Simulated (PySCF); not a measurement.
## Single-point calculation of AlH2OF

AlH2OF, SMILES [OH][AlH][F], computed with RKS PBE0-D4/def2-TZVPP, density fitting (PySCF 2.14.0).

The geometry is a minimum found at another level. The geometry comes from this level: PBE0-D4/def2-TZVP.

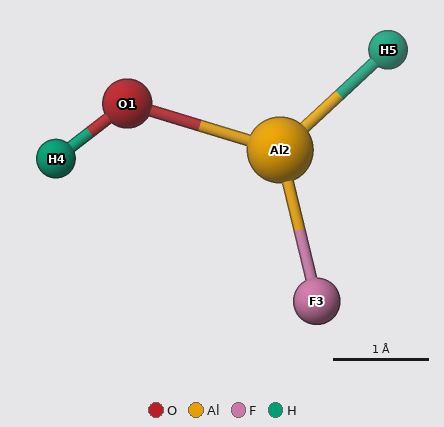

The structure as given in the input (ball-and-stick view, seen on its broad side; atoms are numbered from 1 in the order of the input). Sticks mark near contacts. Bond lengths as drawn: Al–F 1.65 Å, Al–H 1.56 Å, Al–O 1.68 Å and H–O 0.96 Å.

## Input file
```python
import json, numpy as np
from pyscf import gto, scf, dft, mp, cc
EV, BOHR = 27.211386245988, 0.529177210903
mol = gto.M(atom="""
O -0.723673 0.766931 -0.454876
Al 0.529580 -0.174322 0.156616
F 0.219246 -1.676957 0.759688
H -1.642231 0.506266 -0.490999
H 1.992623 0.373465 0.154410
""", basis="def2-tzvpp", charge=0, spin=0, max_memory=4335, verbose=0)
def mean_field(mol, dm=None):
    mf = dft.RKS(mol, xc="pbe0").density_fit()
    mf.conv_tol = 1e-9; mf.grids.level = 4
    mf.kernel(dm0=dm)
    if not mf.converged: mf = mf.newton().run(mf.mo_coeff, mf.mo_occ)
    assert mf.converged
    return mf
def d4(mol):
    from pyscf.dispersion.dftd4 import DFTD4Dispersion
    real = gto.M(atom=[(mol.atom_pure_symbol(i), mol.atom_coord(i)) for i in range(5)], unit='B', charge=mol.charge, spin=None, basis='def2-svp', verbose=0)
    r = DFTD4Dispersion(real, xc="pbe0", atm=True).get_dispersion(grad=True); return r["energy"], r["gradient"]
def energy_and_gradient(mol, dm=None):
    mf = mean_field(mol, dm); e, g = d4(mol)
    return mf, (mf.e_tot + e) * EV, (mf.nuc_grad_method().kernel()[:5] + g) * EV / BOHR
out = {}
mf = mean_field(mol); e = d4(mol)[0]
out.update(energy=(mf.e_tot + e) * EV, converged=True, dispersion=e * EV)
out['s2'] = mf.spin_square()[0]; out['nelec'] = mol.nelec
print(f"Total energy {out['energy']:.6f} eV, <S^2> {out['s2']:.4f}")
json.dump(out, open("out.json", "w"), default=float)
```

Hardware: 2 threads of AMD EPYC, 23 GiB of memory available, shared host.

Command:
```bash
OMP_NUM_THREADS=2 python run.py
```

## The program's output
```
Total energy -11391.388414 eV, <S^2> 0.0000
```

## Summary

- outcome: converged
- total energy: −11391.3884 eV
- dispersion energy: −0.0457 eV
- wall time: 3.5 s (CPU time 6 s)
- peak memory: 0.5 GiB
